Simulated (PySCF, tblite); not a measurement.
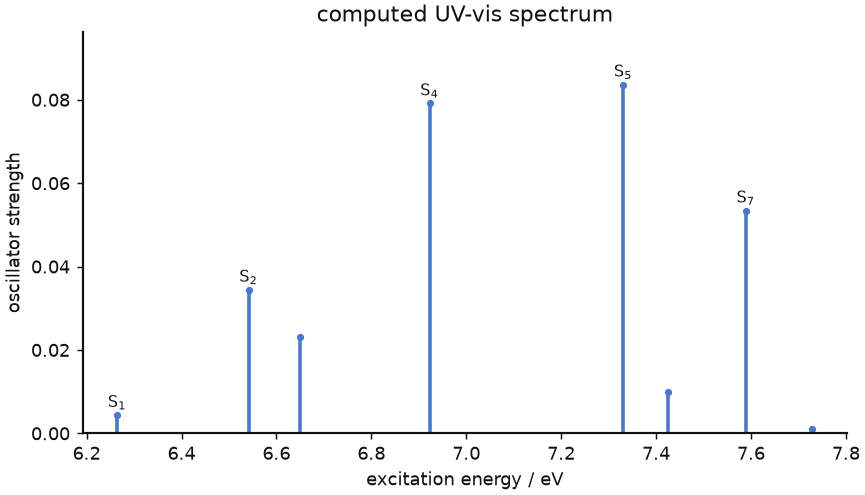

Vertical TDDFT excitations, CAM-B3LYP/def2-SVPD, PySCF, at a GFN2-xTB geometry (a minimum by its frequencies), gas phase. Only the first 8 singlet excitations are included.

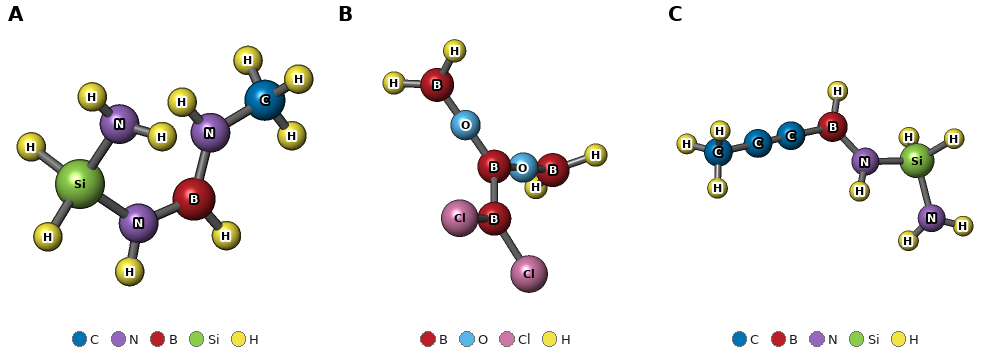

Whose absorption spectrum is this? The candidates are drawn in the second picture.

Answer. Structure A, CH₁₀BN₃Si, SMILES CNBN[SiH2]N. Its lowest singlet lies at 6.26 eV (f = 0.004) and the brightest of those computed is S5 at 7.33 eV (169 nm), f = 0.084, mainly HOMO → LUMO+5 (56 %).

Caveats: the tight-binding geometry is rougher than a DFT one and adds to the error; one conformer of a flexible molecule; core orbitals are frozen in the response.
